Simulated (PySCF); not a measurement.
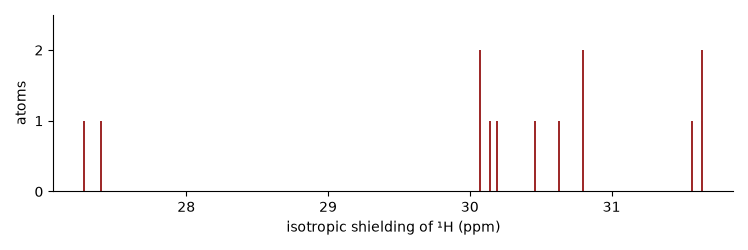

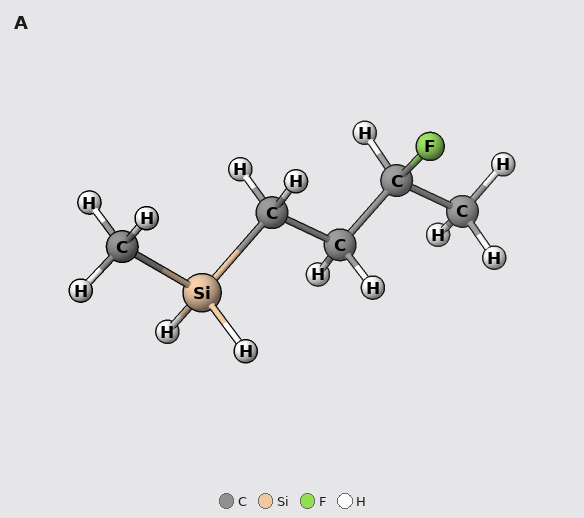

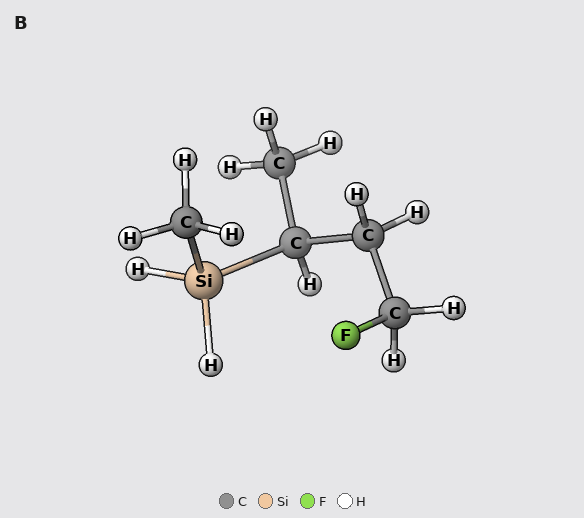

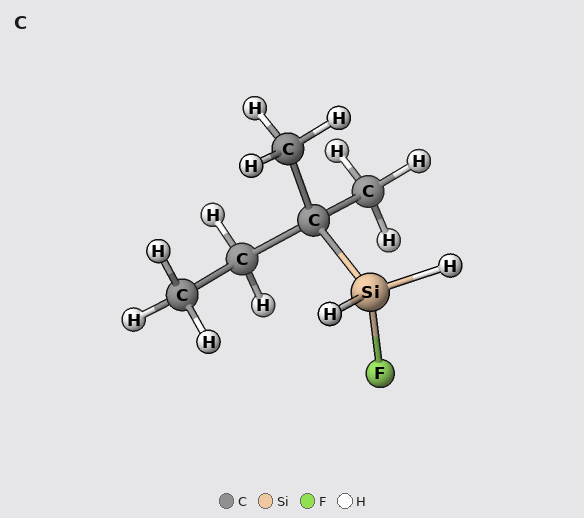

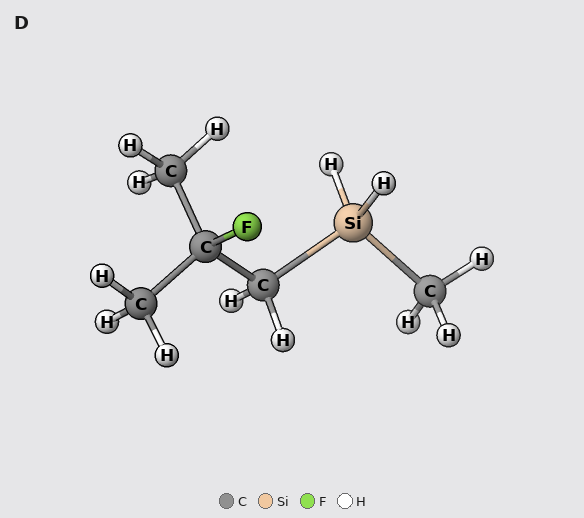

The sticks are computed shieldings of one of the molecules, for one fixed geometry (GFN2-xTB) with near-equal lines merged to their mean. Low shielding means a high chemical shift. Method: GIAO PBE0/pcSseg-1 NMR shielding, non-relativistic, gas phase (PySCF 2.14.0).

> Which molecule gives this pattern?

D, `C[SiH2]CC(C)(C)F`. Its 13 H atoms give lines at 27.28, 27.40, 30.07 (2 atoms), 30.14, 30.19, 30.46, 30.63, 30.80 (2 atoms), 31.57, 31.64 (2 atoms) ppm.

The geometry is semi-empirical. Around Si such bond lengths and angles can be off by a tenth of an ångström or more and by several degrees, and values that hang on the shape move with them.

Time and hardware: 4 timed runs behind this (PBE0/pcSseg-1 NMR shielding; inputs of 20 atoms) took 34 to 44 s of wall time each, on one thread of Arm Neoverse V1. The hosts were shared with other jobs, which can slow a run.
